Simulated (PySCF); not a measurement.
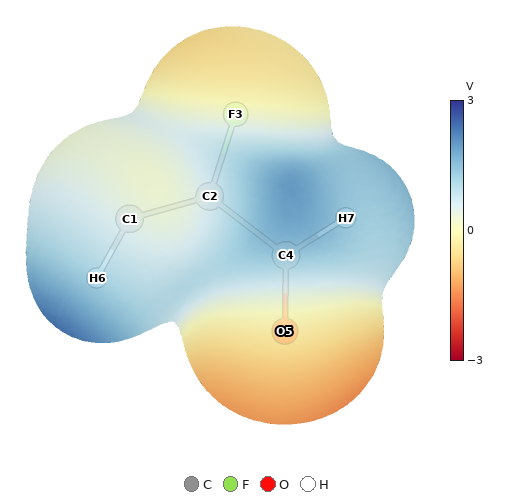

*C3H2FO (doublet). The electrostatic potential painted on the density surface at 0.004 e/bohr³, seen across its widest extent; the colour scale runs from red (negative) to blue (positive).*

Geometry: GFN2-xTB.

Method: PySCF 2.14.0, density-fitted response routines, UKS B3LYP, pcH-1 on C F H O, non-relativistic, mean-field spin-orbit, GIAO.

```xyz
7

C     0.9000    0.4446    1.1456
C     0.5507   -0.2057    0.0772
F     1.3567   -1.0878   -0.5554
C    -0.7670   -0.1064   -0.6327
O    -1.6928    0.5787   -0.3267
H     0.4278    1.1595    1.7758
H    -0.7721   -0.7780   -1.5109
```

Question: Where is the surface potential most negative and most positive?

Answer: The most negative region (about −1.4 V) lies over O5, the most positive (about +2.3 V) over H6. O5 is a likely acceptor of a hydrogen bond.

Timing: the PySCF run behind this (7 atoms in its input) took 15 s of wall time on one thread of Arm Neoverse V1, with a peak memory of 0.5 GiB. The host was shared with other jobs, which can slow a run.
